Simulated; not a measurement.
This input was run:

```
crystal:
  lattice:
    - [3.1570129319, 0.0, 0.0]
    - [0.0, 5.3413869658, 0.0]
    - [0.0, 0.0, 22.6396886148]
  atoms:
    - { symbol: Zr, position: [0.0, 0.3543784836, 0.3366477316] }
    - { symbol: Hg, position: [0.5, 0.8538981951, 0.3264655826] }
    - { symbol: Zr, position: [0.0, 0.7078492669, 0.4443266825] }
    - { symbol: Hg, position: [0.5, 0.2024112373, 0.4444375058] }
    - { symbol: Zr, position: [0.0, 0.0388363571, 0.5556733699] }
    - { symbol: Hg, position: [0.5, 0.5442746112, 0.5555626056] }
    - { symbol: Zr, position: [0.0, 0.3923059293, 0.6633524243] }
    - { symbol: Hg, position: [0.5, 0.892786737, 0.6735340976] }
basis:
  ecutwfc: 420
kpoints:
  mp_grid: { grid: [11, 7, 1] }
  band_path:
    path: [[0.5, 0, 0], [0, 0, 0], [0, 0.5, 0], [0.5, 0.5, 0], [0, 0, 0]]
    npoints: 12
hamiltonian:
  xc: pbe
scf:
  occupations: { method: gaussian, width: 0.1 }
  n_extra_bands: 22
output:
  forces: true
  eigenvalues: true
  populations: true
  fatbands: true
efield:
  axis: 3
  dipole_correction: true
  ramp_width: 0.04
```

Command:
```bash
dft run input.yaml --threads 2 --pin off --max-ram 5632MiB --backend cpu --events-out ev --progress --plain --runs-dir out
```

What does the potential across the slab give for the work function?

The work function is 4.19 eV, the same on both faces. The two vacuum levels agree, so the slab has no net dipole along its normal. The outermost atoms are 7.9 Å apart, which leaves 14.8 Å of vacuum in a cell 22.6 Å high.

Spin-orbit coupling is left out, which matters for Hg.

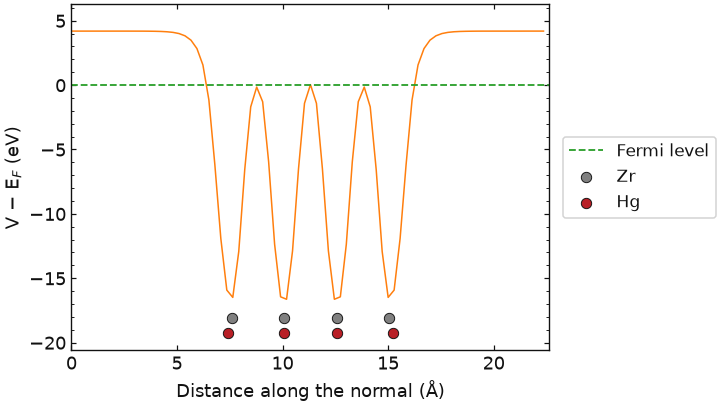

Plane-averaged electrostatic potential energy of an electron across the slab; circles at the bottom mark the heights of the atoms.

The PBE single point behind this (8 atoms in its input) needed 4.7 min on 2 threads of Arm Neoverse N1, with a peak memory of 1.4 GiB. The host was shared, and the program was a development build.
